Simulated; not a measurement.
## Simulated STM of Au(111)-c(4x2)-Cu surface alloy

Aim: Tersoff-Hamann images and vacuum spectra of Au(111)-c(4x2)-Cu surface alloy.

Calculated with an electronic-structure code; plane-wave DFT, PBE, built-in PAW, in the first sound run; inputs show where later runs differ.

### 1. The structure

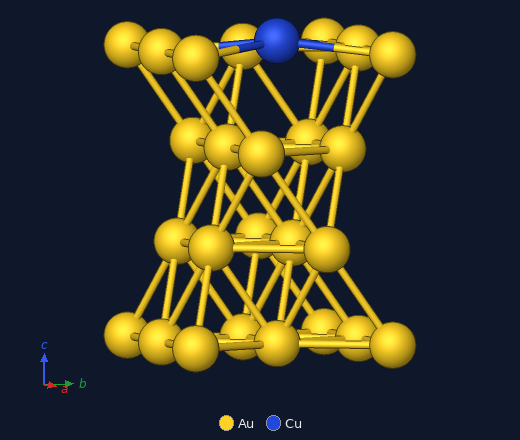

The cell as given, from the side, with the c axis up (gold yellow, copper blue). Some periodic images of atoms are drawn too.

The cell holds 16 atoms: 15 Au and 1 Cu. Cell: a = 5.770 Å, b = 4.997 Å, c = 24.367 Å, α = 90.0°, β = 90.0°, γ = 90.0°. Vacuum lies along c.

Structure file:

```cif
data_structure
_symmetry_space_group_name_H-M 'P 1'
_symmetry_Int_Tables_number 1
_cell_length_a 5.7700
_cell_length_b 4.9970
_cell_length_c 24.3668
_cell_angle_alpha 90.000
_cell_angle_beta 90.000
_cell_angle_gamma 90.000
_cell_volume 702.55
loop_
_atom_site_label
_atom_site_type_symbol
_atom_site_fract_x
_atom_site_fract_y
_atom_site_fract_z
_atom_site_occupancy
Au1 Au 0.00000 0.00000 0.34884 1
Au2 Au 0.25000 0.50000 0.34884 1
Au3 Au 0.50000 0.00000 0.34884 1
Au4 Au 0.75000 0.50000 0.34884 1
Au5 Au 0.00000 0.66667 0.44551 1
Au6 Au 0.25000 0.16667 0.44551 1
Au7 Au 0.50000 0.66667 0.44551 1
Au8 Au 0.75000 0.16667 0.44551 1
Au9 Au 0.00000 0.33333 0.54218 1
Au10 Au 0.25000 0.83333 0.54218 1
Au11 Au 0.50000 0.33333 0.54218 1
Au12 Au 0.75000 0.83333 0.54218 1
Au13 Au 0.00000 0.00000 0.63885 1
Au14 Au 0.25000 0.50000 0.63885 1
Au15 Au 0.50000 0.00000 0.63885 1
Cu16 Cu 0.75000 0.50000 0.65116 1
```

### 2. Relaxation

The structure is relaxed first, because levels and dipoles at a surface follow the positions of the outer atoms.

input.yaml

```yaml
crystal:
  lattice:
    - [5.7699913345, 0.0, 0.0]
    - [0.0, 4.9969590753, 0.0]
    - [0.0, 0.0, 24.3667672949]
  atoms:
    - { symbol: Au, position: [0.0, 0.0, 0.3488357687] }
    - { symbol: Au, position: [0.25, 0.5, 0.3488357687] }
    - { symbol: Au, position: [0.5, 0.0, 0.3488357687] }
    - { symbol: Au, position: [0.75, 0.5, 0.3488357687] }
    - { symbol: Au, position: [0.0, 0.66666667, 0.4455079727] }
    - { symbol: Au, position: [0.25, 0.16666667, 0.4455079727] }
    - { symbol: Au, position: [0.5, 0.66666667, 0.4455079727] }
    - { symbol: Au, position: [0.75, 0.16666667, 0.4455079727] }
    - { symbol: Au, position: [0.0, 0.33333333, 0.5421801767] }
    - { symbol: Au, position: [0.25, 0.83333333, 0.5421801767] }
    - { symbol: Au, position: [0.5, 0.33333333, 0.5421801767] }
    - { symbol: Au, position: [0.75, 0.83333333, 0.5421801767] }
    - { symbol: Au, position: [0.0, 0.0, 0.6388523806] }
    - { symbol: Au, position: [0.25, 0.5, 0.6388523806] }
    - { symbol: Au, position: [0.5, 0.0, 0.6388523806] }
    - { symbol: Cu, position: [0.75, 0.5, 0.6511642313] }
kpoints:
  mp_grid: { grid: [5, 6, 1] }
hamiltonian:
  xc: pbe
scf:
  occupations: { method: fermi_dirac, width: 0.1 }
  convergence: { dr2_threshold: 1.0e-08 }
efield:
  axis: 3
  dipole_correction: true
  ramp_position: 0.97
  ramp_width: 0.06
relax:
  f_tol: 0.015
  max_steps: 90
  constraints: [{ sites: [0, 1, 2, 3, 4, 5, 6, 7] }]
output:
  write_potential: true
  write_density: true
  volumetric_format: npy
```

Run with:

```
$ dft run input.yaml --threads 4 --pin off --max-ram 12288MiB --backend cpu --events-out ev --progress --plain --runs-dir out
```

Numbers of over 12 decimals in the logs are rounded to 6 here.

The log of the run:

```text
Engine: dft, aarch64-unknown-linux-gnu
Pseudopotentials: kind: paw
Pseudopotential: Au, paw, valence charge 19, recommended cutoff 420 eV (normal), Au.paw
Pseudopotential: Cu, paw, valence charge 19, recommended cutoff 420 eV (normal), Cu.paw
Functional definition: PBE
  parameter kappa = 0.804
  parameter beta = 0.066725
  exchange = pbe_x(kappa = kappa, mu = beta*pi^2/3)
  correlation = pbe_c(beta = beta)
Crystal: 16 atoms, lattice volume = 702.553 Å³
Basis set: ecut = 420 eV, 13743 PW (Γ), exchange–correlation on 80×72×360 points (8 copies of the dense FFT grid, shifted against one another)
Bands: 183, of which v1, the nominal top of the filled ones, is band 152 counted from 1 (151 counted from 0)
Symmetry: 2 space group operations
Space group: Pm (ITA 6), of the structure as read, at distance tolerance 8.9e-5 Å
k-points: 12 of 30 (time reversal used)
Non-local potential: Au, projectors of the file, l = 0: 3, l = 1: 2, l = 2: 2, l = 3: 1
Non-local potential: Cu, projectors of the file, l = 0: 3, l = 1: 2, l = 2: 3, l = 3: 1
PAW form: soft (Blöchl's): semilocal exchange-correlation on the pseudo side does not see the compensation charge
PAW one-centre angular grid: Au, 590 points (default); XC on 64 Gauss nodes
PAW one-centre angular grid: Cu, 590 points (default); XC on 64 Gauss nodes
Initial density: superposition of atomic densities (neutral atoms: chi_scale 0, normalization atom), corrected by the library's trained network
Initial wavefunctions: pseudopotential atomic-orbital guess
Functional: x = pbe(κ = 0.804, μ = 0.219515), c = pbe(β = 0.066725)
SCF iter   1: F=—  HF=-203862.005334 eV  |F-HF|=—  |Δ(HF+E_count)|=         —  Δρ=2.98e-3  dr2=9.90e-1  ethr=1.77e-3  p=0.013 e·Å  D=3.24e-3 V/Å  ΔV_dip=-0.08 eV  dr2_dipole=1.96e-2  V_vac-E_F(+/−)=4.69/4.77 eV  ⟨swp⟩=6.8  Hψ=8719  notcnv=0  defer=141
efield: sawtooth ramp at fractional position 0.9700 (set: `efield.ramp_position`, or a place that a band, a saddle search or an elastic batch's reference lends), width 0.0600; the density the first Hamiltonian is built on has a dipole p = 0.013 e·Å; the dipole correction subtracts the counter field D = 3.24e-3 V/Å, which shifts the + side's vacuum level by -0.08 eV against the − side's; the planar-averaged density in the ramp window peaks in size at 1.9e-5 e/Å³
preconditioner: auto → LDOS  [metal: Δε(μ)=0.002 eV  Ē_g=8.769 eV  σ=0.100 eV  W_gap=0.01  n_scr=148 (ndim 8)  ℏωp=18.6 eV  f_vac=0.566  D(μ)=7.25/eV (n_scr^D=34)  β→1.0]
SCF iter   2: F=—  HF=-203861.978981 eV  |F-HF|=—  |Δ(HF+E_count)|=   2.64e-2  Δρ=2.23e-3  dr2=5.55e-2  ethr=3.26e-4  p=0.025 e·Å  D=6.43e-3 V/Å  ΔV_dip=-0.16 eV  dr2_dipole=2.06e-3  V_vac-E_F(+/−)=4.98/5.14 eV  ⟨swp⟩=2.0  Hψ=3225  notcnv=0  defer=206
SCF iter   3: F=—  HF=-203861.975188 eV  |F-HF|=—  |Δ(HF+E_count)|=   3.79e-3  Δρ=1.36e-3  dr2=2.15e-2  ethr=1.83e-5  p=0.021 e·Å  D=5.45e-3 V/Å  ΔV_dip=-0.13 eV  dr2_dipole=9.68e-5  V_vac-E_F(+/−)=4.96/5.10 eV  ⟨swp⟩=2.2  Hψ=3521  notcnv=0  defer=206
SCF iter   4: F=—  HF=-203861.973295 eV  |F-HF|=—  |Δ(HF+E_count)|=   1.89e-3  Δρ=1.11e-3  dr2=6.92e-3  ethr=7.06e-6  p=0.020 e·Å  D=5.27e-3 V/Å  ΔV_dip=-0.13 eV  dr2_dipole=1.26e-4  V_vac-E_F(+/−)=5.01/5.13 eV  ⟨swp⟩=2.0  Hψ=3882  notcnv=0  defer=206
SCF iter   5: F=—  HF=-203861.972247 eV  |F-HF|=—  |Δ(HF+E_count)|=   1.05e-3  Δρ=1.34e-4  dr2=1.25e-4  ethr=2.27e-6  p=0.021 e·Å  D=5.44e-3 V/Å  ΔV_dip=-0.13 eV  dr2_dipole=2.18e-6  V_vac-E_F(+/−)=5.01/5.15 eV  ⟨swp⟩=2.0  Hψ=4146  notcnv=0  defer=203
SCF iter   6: F=—  HF=-203861.972263 eV  |F-HF|=—  |Δ(HF+E_count)|=   1.65e-5  Δρ=3.69e-5  dr2=1.42e-5  ethr=4.10e-8  p=0.021 e·Å  D=5.32e-3 V/Å  ΔV_dip=-0.13 eV  dr2_dipole=1.53e-8  V_vac-E_F(+/−)=5.02/5.15 eV  ⟨swp⟩=3.0  Hψ=3579  notcnv=0  defer=201
SCF iter   7: F=—  HF=-203861.972820 eV  |F-HF|=—  |Δ(HF+E_count)|=   5.57e-4  Δρ=1.64e-5  dr2=2.78e-6  ethr=4.67e-9  p=0.020 e·Å  D=5.27e-3 V/Å  ΔV_dip=-0.13 eV  dr2_dipole=3.56e-9  V_vac-E_F(+/−)=5.02/5.15 eV  ⟨swp⟩=2.0  Hψ=3071  notcnv=0  defer=201
SCF iter   8: F=—  HF=-203861.972820 eV  |F-HF|=—  |Δ(HF+E_count)|=   1.45e-7  Δρ=4.75e-6  dr2=2.14e-7  ethr=9.13e-10  p=0.020 e·Å  D=5.24e-3 V/Å  ΔV_dip=-0.13 eV  dr2_dipole=3.56e-9  V_vac-E_F(+/−)=5.02/5.15 eV  ⟨swp⟩=2.1  Hψ=3105  notcnv=0  defer=201
SCF iter   9: F=—  HF=-203861.972821 eV  |F-HF|=—  |Δ(HF+E_count)|=   8.37e-7  Δρ=3.31e-6  dr2=8.10e-8  ethr=7.05e-11  p=0.020 e·Å  D=5.22e-3 V/Å  ΔV_dip=-0.13 eV  dr2_dipole=3.70e-9  V_vac-E_F(+/−)=5.02/5.15 eV  ⟨swp⟩=3.1  Hψ=4408  notcnv=0  defer=201
SCF iter  10: F=—  HF=-203861.972821 eV  |F-HF|=—  |Δ(HF+E_count)|=   1.07e-7  Δρ=1.48e-6  dr2=1.54e-8  ethr=2.67e-11  p=0.020 e·Å  D=5.22e-3 V/Å  ΔV_dip=-0.13 eV  dr2_dipole=1.77e-9  V_vac-E_F(+/−)=5.02/5.15 eV  ⟨swp⟩=2.0  Hψ=3004  notcnv=0  defer=201
SCF iter  11: F=-203861.972821 eV  HF=-203861.972821 eV  |F-HF|=1.47e-8  |Δ(HF+E_count)|=  5.24e-10  Δρ=3.69e-7  dr2=1.53e-9  ethr=3.29e-12  p=0.020 e·Å  D=5.22e-3 V/Å  ΔV_dip=-0.13 eV  dr2_dipole=3.13e-10  V_vac-E_F(+/−)=5.02/5.15 eV  ⟨swp⟩=9.0  Hψ=13422  notcnv=0
SCF 1 converged in 11 iterations: F = -203861.972821 eV  dr2 = 1.53e-9
  greatest PAW one-centre occupation: 1.000 electrons in one spin orbital (limit 2), on the Au atom at site 14 (counted from 0), in its partial waves of l = 0
relax step   1: F+E_penalty+E_count = -203861.97282136 eV  Δ(F+E_penalty+E_count) = +0.000e0 eV  max|allowed force component| = 7.535e-1 eV/Å  Δτ_max = 0.0000 Å  (11 SCF iters, accepted)
Initial density: handed on by an earlier stage of this run
Initial wavefunctions: those handed on with the density
iter 1 solved again at ethr=1.67e-4 eV; its pass at ethr=3.10e-3 eV (dr2=5.06e-1 eV) is discarded
SCF iter   1: F=—  HF=-203862.362885 eV  |F-HF|=—  |Δ(HF+E_count)|=         —  Δρ=9.71e-3  dr2=5.05e-1  ethr=1.67e-4  p=0.020 e·Å  D=5.22e-3 V/Å  ΔV_dip=-0.13 eV  dr2_dipole=1.04e-2  V_vac-E_F(+/−)=5.04/5.16 eV  ⟨swp⟩=1.2  Hψ=9072  notcnv=0  defer=177
efield: sawtooth ramp at fractional position 0.9700 (set: `efield.ramp_position`, or a place that a band, a saddle search or an elastic batch's reference lends), width 0.0600; the density the first Hamiltonian is built on has a dipole p = 0.020 e·Å; the dipole correction subtracts the counter field D = 5.22e-3 V/Å, which shifts the + side's vacuum level by -0.13 eV against the − side's; the planar-averaged density in the ramp window peaks in size at 1.6e-5 e/Å³
preconditioner: auto → LDOS  [metal: Δε(μ)=0.029 eV  Ē_g=8.798 eV  σ=0.100 eV  W_gap=0.07  n_scr=148 (ndim 8)  ℏωp=18.6 eV  f_vac=0.563  D(μ)=7.26/eV (n_scr^D=34)  β→1.0]
[...]
SCF iter  10: F=-203862.305157 eV  HF=-203862.305157 eV  |F-HF|=1.31e-8  |Δ(HF+E_count)|=   5.71e-8  Δρ=7.65e-7  dr2=3.86e-9  ethr=3.29e-12  p=0.000 e·Å  D=2.08e-5 V/Å  ΔV_dip=-0.00 eV  dr2_dipole=2.70e-10  V_vac-E_F(+/−)=5.17/5.17 eV  ⟨swp⟩=10.1  Hψ=14527  notcnv=0
SCF 3 converged in 10 iterations: F = -203862.305157 eV  dr2 = 3.86e-9
relax step   3: F+E_penalty+E_count = -203862.30515745 eV  Δ(F+E_penalty+E_count) = -4.100e-2 eV  max|allowed force component| = 1.000e-1 eV/Å  Δτ_max = 0.1657 Å  (10 SCF iters, accepted)
[...]
relax step   4: F+E_penalty+E_count = -203862.30768034 eV  Δ(F+E_penalty+E_count) = -2.523e-3 eV  max|allowed force component| = 1.728e-2 eV/Å  Δτ_max = 0.0178 Å  (8 SCF iters, accepted)
SCF iter   1: F=—  HF=-203862.307378 eV  |F-HF|=—  |Δ(HF+E_count)|=         —  Δρ=1.55e-4  dr2=1.27e-4  ethr=4.19e-7  p=0.000 e·Å  D=7.24e-5 V/Å  ΔV_dip=-0.00 eV  dr2_dipole=1.69e-7  V_vac-E_F(+/−)=5.17/5.17 eV  ⟨swp⟩=3.2  Hψ=4885  notcnv=0  defer=211
efield: sawtooth ramp at fractional position 0.9700 (set: `efield.ramp_position`, or a place that a band, a saddle search or an elastic batch's reference lends), width 0.0600; the density the first Hamiltonian is built on has a dipole p = 0.000 e·Å; the dipole correction subtracts the counter field D = 7.24e-5 V/Å, which shifts the + side's vacuum level by -0.00 eV against the − side's; the planar-averaged density in the ramp window peaks in size at 1.9e-5 e/Å³
preconditioner: auto → LDOS  [metal: Δε(μ)=0.008 eV  Ē_g=8.835 eV  σ=0.100 eV  W_gap=0.02  n_scr=148 (ndim 8)  ℏωp=18.6 eV  f_vac=0.564  D(μ)=7.07/eV (n_scr^D=30)  β→1.0]
SCF iter   2: F=—  HF=-203862.307355 eV  |F-HF|=—  |Δ(HF+E_count)|=   2.29e-5  Δρ=8.80e-5  dr2=7.45e-5  ethr=4.19e-8  p=0.000 e·Å  D=6.42e-5 V/Å  ΔV_dip=-0.00 eV  dr2_dipole=2.04e-8  V_vac-E_F(+/−)=5.17/5.17 eV  ⟨swp⟩=2.2  Hψ=4272  notcnv=0  defer=211
SCF iter   3: F=—  HF=-203862.307303 eV  |F-HF|=—  |Δ(HF+E_count)|=   5.22e-5  Δρ=1.75e-5  dr2=2.60e-6  ethr=2.45e-8  p=0.000 e·Å  D=6.86e-5 V/Å  ΔV_dip=-0.00 eV  dr2_dipole=9.50e-9  V_vac-E_F(+/−)=5.17/5.17 eV  ⟨swp⟩=2.0  Hψ=3199  notcnv=0  defer=211
SCF iter   4: F=—  HF=-203862.307855 eV  |F-HF|=—  |Δ(HF+E_count)|=   5.52e-4  Δρ=8.88e-6  dr2=4.57e-7  ethr=8.54e-10  p=0.000 e·Å  D=6.61e-5 V/Å  ΔV_dip=-0.00 eV  dr2_dipole=8.21e-9  V_vac-E_F(+/−)=5.17/5.17 eV  ⟨swp⟩=3.0  Hψ=4477  notcnv=0  defer=211
SCF iter   5: F=—  HF=-203862.307856 eV  |F-HF|=—  |Δ(HF+E_count)|=   1.10e-7  Δρ=4.15e-6  dr2=8.56e-8  ethr=1.50e-10  p=0.000 e·Å  D=6.64e-5 V/Å  ΔV_dip=-0.00 eV  dr2_dipole=1.77e-10  V_vac-E_F(+/−)=5.17/5.17 eV  ⟨swp⟩=2.6  Hψ=3832  notcnv=0  defer=211
SCF iter   6: F=-203862.307856 eV  HF=-203862.307856 eV  |F-HF|=2.54e-8  |Δ(HF+E_count)|=   2.85e-8  Δρ=8.55e-7  dr2=7.79e-9  ethr=3.29e-12  p=0.000 e·Å  D=6.56e-5 V/Å  ΔV_dip=-0.00 eV  dr2_dipole=3.31e-10  V_vac-E_F(+/−)=5.17/5.17 eV  ⟨swp⟩=8.8  Hψ=15506  notcnv=0
SCF 5 converged in 6 iterations: F = -203862.307856 eV  dr2 = 7.79e-9
relax step   5: F+E_penalty+E_count = -203862.30785566 eV  Δ(F+E_penalty+E_count) = -1.753e-4 eV  max|allowed force component| = 2.022e-3 eV/Å  Δτ_max = 0.0060 Å  (6 SCF iters, accepted)
NSCF: frozen V_eff on 12 k-points
the band table was solved once a step of the walk had ended and its energy, with any forces and stress, was formed, with the checks that follow a solve (10811 applications of the Hamiltonian). They found nothing against the state; the energy, forces and stress were not computed again (output.eigenvalues in the input reference)
WARN: The output density's exchange-correlation potential varies sharply where the density is thin. Do not read a vacuum level from v_tot or v_xc, or from such a field of the output density. On a cell that repeats whose density bears no net charge and no dipole along the vacuum's axis use v_es (v_loc + v_h of the components); under efield.dipole_correction with no amplitude use v_es + v_field, which holds any externa [...]
SCF converged after 6 iterations
Free energy (F): -203862.307856 eV
Harris-Foulkes:  -203862.307856 eV  (|F-HF|=2.54e-8)
Internal energy: -203862.091739 eV  (E = F + TS)
E sigma→0 (E₀):  -203862.199798 eV
Entropy (-TS):   -0.216116 eV (-13.507 meV/atom)
Fermi energy:    4.554879 eV
Dipole field:    D = 0.000053 V/Å  (p = 0.000204 e·Å, saw-weighted, corrected)
Work function:   Φ+ = 5.1678 eV   Φ− = 5.1691 eV
Levels:          The Fermi level and band energies are counted from a zero that moves with the ramp; work functions are not
--- Per-component energies (eV) ---
  E_band       = -8172.092148
  E_kinetic    = 9362.877844
  E_local      = -475504.696506  (includes V_loc(G=0)·N_el)
  E_nonlocal   = 1513.174485
  E_hartree    = 233290.005105
  E_xc         = -3500.050071
  E_vxc        = -4230.378615  (∫ρ·V_xc dr)
  E_paw        = -147272.905350  (= ΣΔE_a)
  E_vpaw       = -5893.096985  (= ΣTr[D̂ρ^β])
  E_aug_tail   = 0.022035  (compensation charges beyond the density's cutoff)
  E_efield     = 0.000000  (sawtooth field / dipole correction)
  E_vefield    = 0.001514  (∫n·V_field dr)
  E_ewald      = 178249.480717
  E_smearing   = -0.216116  (= −TS)
  E_closure    = -0.000000  (closes the sum)
  Σ components = -203862.307856   (vs F -203862.307856, Δ=0.00e0)
--- Forces (eV/Å), atoms counted from 1 ---
  atom   1  Au     0.00536249    -0.00121163    -0.49902480
  atom   2  Au     0.00000000     0.00135505    -0.48673442
  atom   3  Au    -0.00536249    -0.00121163    -0.49902480
  atom   4  Au     0.00000000    -0.00013399    -0.47917733
  atom   5  Au    -0.02121355    -0.00298833     0.47930140
  atom   6  Au     0.00000000     0.02342525     0.51150364
  atom   7  Au     0.02121355    -0.00298833     0.47930140
  atom   8  Au     0.00000000    -0.01849748     0.49438943
  atom   9  Au    -0.00069274     0.00051774    -0.00009907
  atom  10  Au     0.00000000    -0.00017214    -0.00202163
  atom  11  Au     0.00069274     0.00051774    -0.00009907
  atom  12  Au     0.00000000     0.00132031     0.00176531
  atom  13  Au     0.00197878     0.00030704     0.00043850
  atom  14  Au     0.00000000     0.00028059    -0.00018521
  atom  15  Au    -0.00197878     0.00030704     0.00043850
  atom  16  Cu     0.00000000    -0.00085937    -0.00075803
  max |Σ_I F_I| component: 3.21e-5 eV/Å
--- Band table (eV; the first three rows and the last of 12) ---
  k-point 0: bands = [... 148 lower, 4.4930, 4.5763, 4.5921, 4.7236, 5.0677, 5.2039, 5.5425, 5.9412, ... 27 higher]
  k-point 1: bands = [... 148 lower, 3.7165, 3.7751, 4.5181, 4.5827, 4.9888, 5.1728, 5.2079, 5.3215, ... 27 higher]
  k-point 2: bands = [... 148 lower, 3.0691, 3.9422, 4.3731, 4.5814, 4.5902, 5.1289, 5.1760, 5.9965, ... 27 higher]
  k-point 11: bands = [... 148 lower, 3.0796, 3.0867, 3.3017, 3.3413, 3.8219, 3.9327, 4.4693, 4.6289, ... 27 higher]
--- Relaxed structure (5 steps of the walk, 5 accepted, 0 SCFs on fresh bases) ---
  F+E_penalty+E_count = -203862.30785566 eV   max|allowed force component| = 2.022e-3 eV/Å
  atoms:
    - { symbol: Au, position: [0.0, 0.0, 0.3488357687] }
    - { symbol: Au, position: [0.25, 0.5, 0.3488357687] }
    - { symbol: Au, position: [0.5, 0.0, 0.3488357687] }
    - { symbol: Au, position: [0.75, 0.5, 0.3488357687] }
    - { symbol: Au, position: [0.0, 0.66666667, 0.445508] }
    - { symbol: Au, position: [0.25, 0.16666667, 0.445508] }
    - { symbol: Au, position: [0.5, 0.66666667, 0.445508] }
    - { symbol: Au, position: [0.75, 0.16666667, 0.445508] }
    - { symbol: Au, position: [-0.00103183, 0.335234, 0.546207] }
    - { symbol: Au, position: [0.25, 0.835116, 0.544988] }
    - { symbol: Au, position: [0.501032, 0.335234, 0.546207] }
    - { symbol: Au, position: [0.75, 0.832649, 0.546306] }
    - { symbol: Au, position: [-0.00460319, 0.00137939, 0.646532] }
    - { symbol: Au, position: [0.25, 0.502562, 0.646727] }
    - { symbol: Au, position: [0.504603, 0.00137939, 0.646532] }
    - { symbol: Cu, position: [0.75, 0.501377, 0.636888] }
```

Wall time 3.9 min (4 threads of Arm Neoverse V2, shared host); peak memory 3 GiB.

The steps of the relaxation:

```tsv
step	energy less that of the first step (eV)	largest force component (eV/Å)
1	0.0000	0.7535
2	-0.2913	0.2970
3	-0.3323	0.1000
4	-0.3349	0.0173
5	-0.3350	0.0020
```

Forces are held to the 2 operations that the run works with; a distortion that breaks them can't arise in this run.

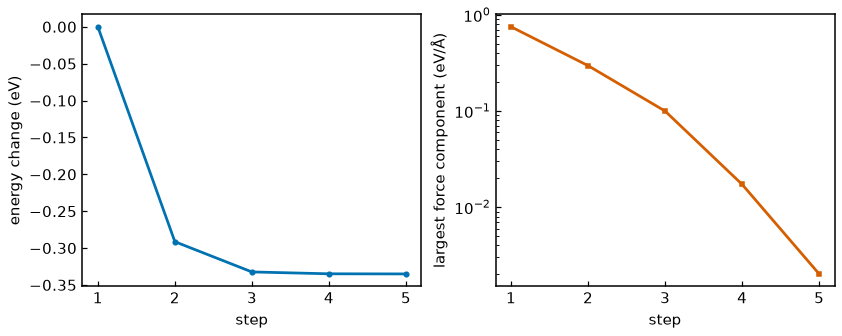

Energy and largest force along the relaxation.

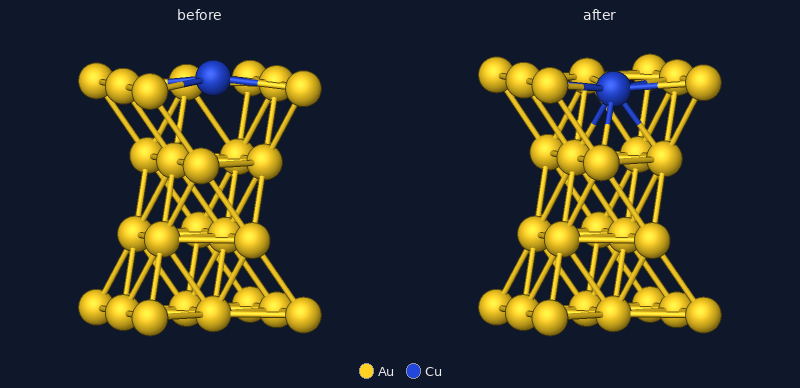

Before and after, at one scale.

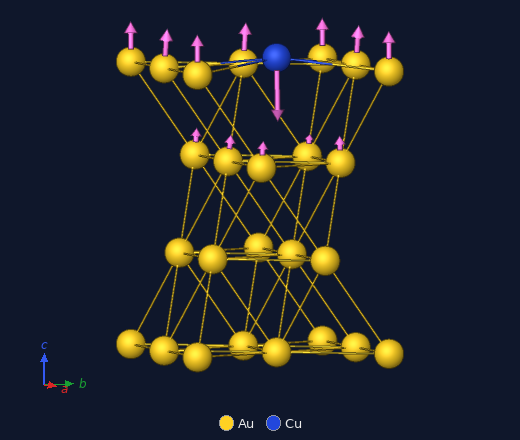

Displacements in the relaxation, exaggerated; the longest in the cell stands for 0.35 Å. Some periodic images of atoms are drawn too.

The atoms that moved most (Å):

```tsv
atom	dx	dy	dz	length
Cu16	0.000	0.007	-0.348	0.348
Au14	0.000	0.013	0.192	0.192
Au15	0.027	0.007	0.187	0.189
Au13	-0.027	0.007	0.187	0.189
Au12	0.000	-0.003	0.101	0.101
Au11	0.006	0.009	0.098	0.099
Au9	-0.006	0.009	0.098	0.099
Au10	0.000	0.009	0.068	0.069
```

Final coordinates:

```cif
data_structure
_symmetry_space_group_name_H-M 'P 1'
_symmetry_Int_Tables_number 1
_cell_length_a 5.7700
_cell_length_b 4.9970
_cell_length_c 24.3668
_cell_angle_alpha 90.000
_cell_angle_beta 90.000
_cell_angle_gamma 90.000
_cell_volume 702.55
loop_
_atom_site_label
_atom_site_type_symbol
_atom_site_fract_x
_atom_site_fract_y
_atom_site_fract_z
_atom_site_occupancy
Au1 Au 0.00000 0.00000 0.34884 1
Au2 Au 0.25000 0.50000 0.34884 1
Au3 Au 0.50000 0.00000 0.34884 1
Au4 Au 0.75000 0.50000 0.34884 1
Au5 Au 0.00000 0.66667 0.44551 1
Au6 Au 0.25000 0.16667 0.44551 1
Au7 Au 0.50000 0.66667 0.44551 1
Au8 Au 0.75000 0.16667 0.44551 1
Au9 Au 0.99897 0.33523 0.54621 1
Au10 Au 0.25000 0.83512 0.54499 1
Au11 Au 0.50103 0.33523 0.54621 1
Au12 Au 0.75000 0.83265 0.54631 1
Au13 Au 0.99540 0.00138 0.64653 1
Au14 Au 0.25000 0.50256 0.64673 1
Au15 Au 0.50460 0.00138 0.64653 1
Cu16 Cu 0.75000 0.50138 0.63689 1
```

This step gave:

```yaml
energy_at_zero_smearing: -203862.1998 eV
work_function_upper_face: 5.168 eV
dipole_along_the_normal: 2.04e-4 e·Å
```

The relaxation took 5 steps and lowered the energy by 0.34 eV; the largest force on the free atoms ends at 0.0020 eV/Å.

The work function of the upper face is 5.17 eV.

(Continued in part 2 of 3.)

[Logs are printed without paths, hosts, clocks, repeated set-up lines and the standing remarks that a program may print on its own settings, such as how far it seeks lower states.]

[Hosts, paths, dates, database ids (printed as entryN), source tags and the programs' standing remarks are cut or masked in the printed files.]
